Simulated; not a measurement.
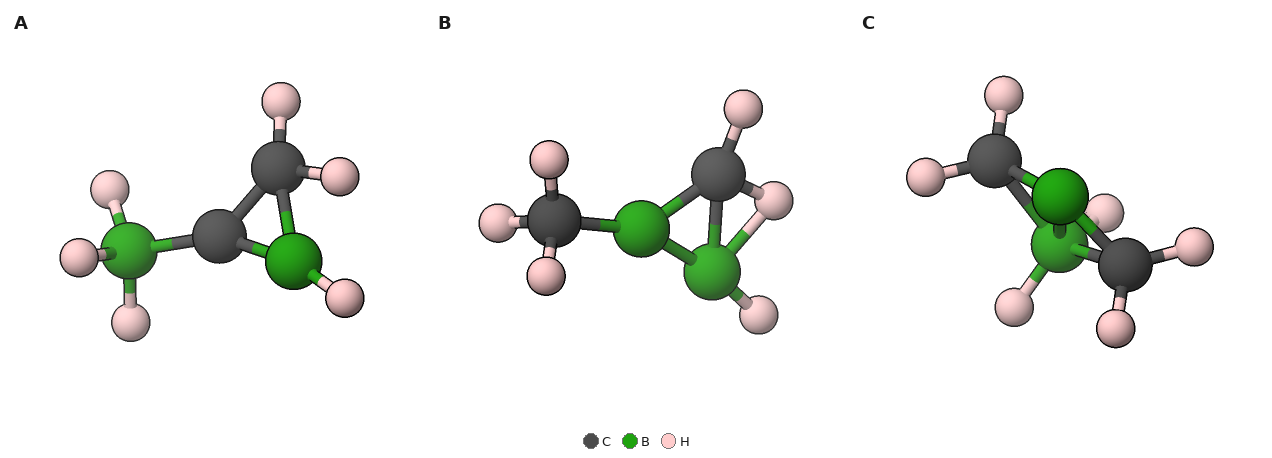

3 stationary structures of one formula. Geometries: PBE0-D4/def2-TZVP. Electronic energies: RHF-CCSD(T) (frozen core)/def2-TZVPP, without zero-point energy. No frequency run is at hand to confirm each as a minimum. Each is one conformer, not always the lowest.

**Which structure is the most stable?**

C is lowest; B lies 8.1 kcal/mol above it, A lies 52.2 kcal/mol above it.

Time and hardware: 3 timed runs behind this (CCSD(T)/def2-TZVPP; inputs of 10 atoms) needed 74 to 77 s of wall time each, on 2 threads of Arm Neoverse V1. The hosts were shared with other jobs. The program was a development build.
